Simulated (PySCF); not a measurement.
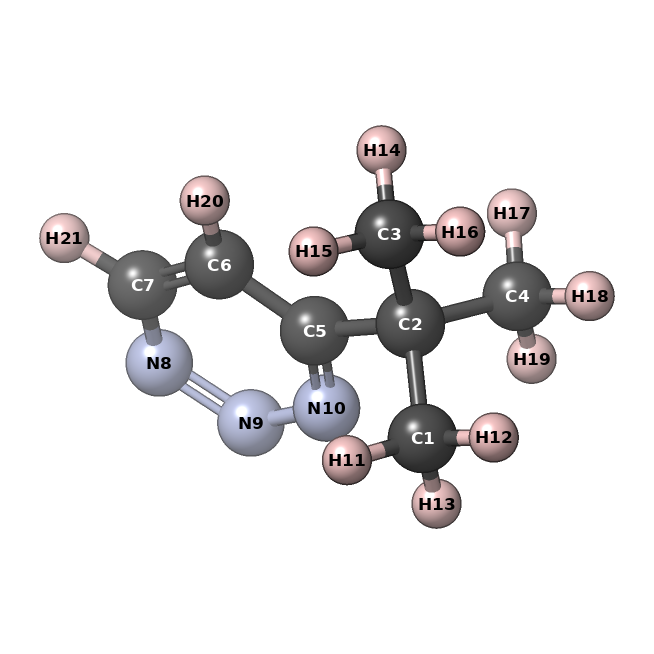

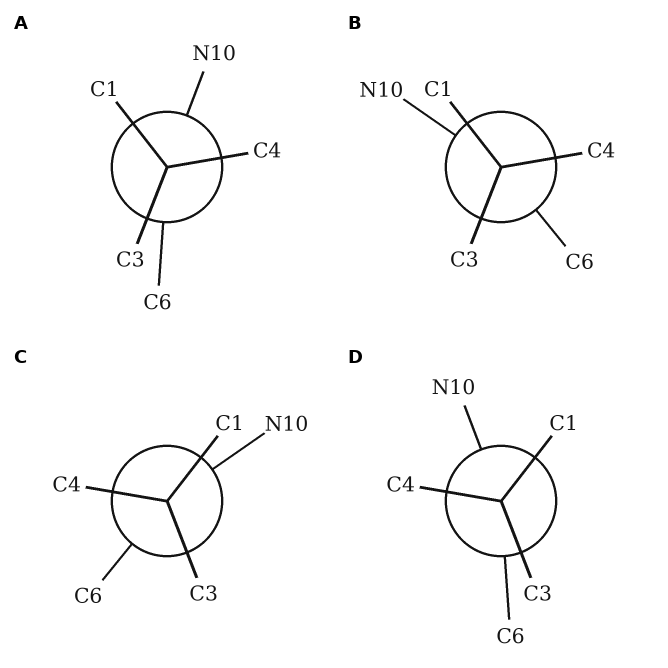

Distant atoms are faded towards the background colour. Bonds that would overlap in a projection are set slightly apart. Computed geometry: PBE0-D3(BJ)/def2-SVP optimisation. No frequency run is at hand to confirm it as a minimum.

Question: Which Newman projection shows the view along C2–C5, with C2 in front?

Answer: D. The torsion angle C1–C2–C5–N10 is −59°, synclinal (gauche).

The PBE0-D3(BJ)/def2-SVP geometry optimisation behind this (21 atoms in its input) took 73 s (wall time) on one thread of AMD EPYC 9R45, with a peak memory of 0.81 GiB. The host was shared with other jobs, which can slow a run.
